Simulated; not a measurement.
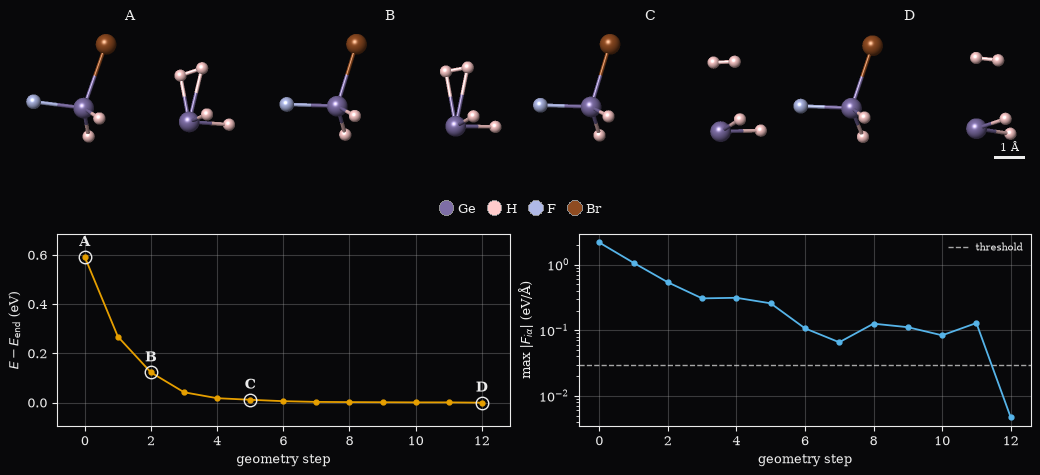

Frames of a relaxation of Ge2H6BrF, marked on the history of the run. A ball-and-stick model, seen at a tilt.

The run was meant to prepare an end point of a later path (reaction) calculation, from a guessed geometry; whether the relaxed structure still is that end point isn't judged here.

Theory: RHF/def2-SVP. Set-up: no spin polarisation; force threshold 0.03 eV/Å; at most 50 steps.

Q: Describe the path.

A: The energy falls by 0.592 eV in 12 geometry steps. Largest force component: 2.2 eV/Å at the start, 0.0047 eV/Å at the end. The largest move after the best rigid fit is that of an H atom, 0.80 Å. Largest moves by element: H 0.80 Å, F 0.50 Å, Br 0.46 Å, Ge 0.41 Å. Near-neighbour distances that change, for instance: Ge–H 1.626 → 2.456 Å, Ge–H 1.877 → 2.471 Å, Br–Ge 2.376 → 2.307 Å, H–H 0.790 → 0.752 Å. Bonds break, among them: Ge–H (1.63 → 2.46 Å), Ge–H (1.88 → 2.47 Å). Bond angles that change, for instance: H–Ge–H 97.5° → 94.4°, H–Ge–H 120.5° → 117.7°, F–Ge–Br 103.5° → 105.9°. Cost: 50 s on 4 threads of Arm Neoverse N1, on a shared host, peak memory 0.42 GiB. From step 0 to 2: the Br atom moves most (0.32 Å), energy −0.469 eV. From step 2 to 5: an H atom moves most (0.40 Å), energy −0.111 eV. From step 5 to 12: an H atom moves most (0.39 Å), energy −0.012 eV.

```csv
step,"E − E(0), eV","largest force component, eV/Å"
0,0.0000,2.1783
1,-0.3236,1.0687
2,-0.4690,0.5391
3,-0.5495,0.3064
4,-0.5736,0.3128
5,-0.5799,0.2576
6,-0.5856,0.1071
7,-0.5886,0.0657
8,-0.5894,0.1261
9,-0.5900,0.1114
10,-0.5905,0.0838
11,-0.5905,0.1290
12,-0.5917,0.0047
```

Limits of the set-up: the start holds two separate molecules, 2.8 Å apart at their closest, whose relative position is a soft coordinate and is computed without a dispersion correction; Hartree-Fock leaves out electron correlation.
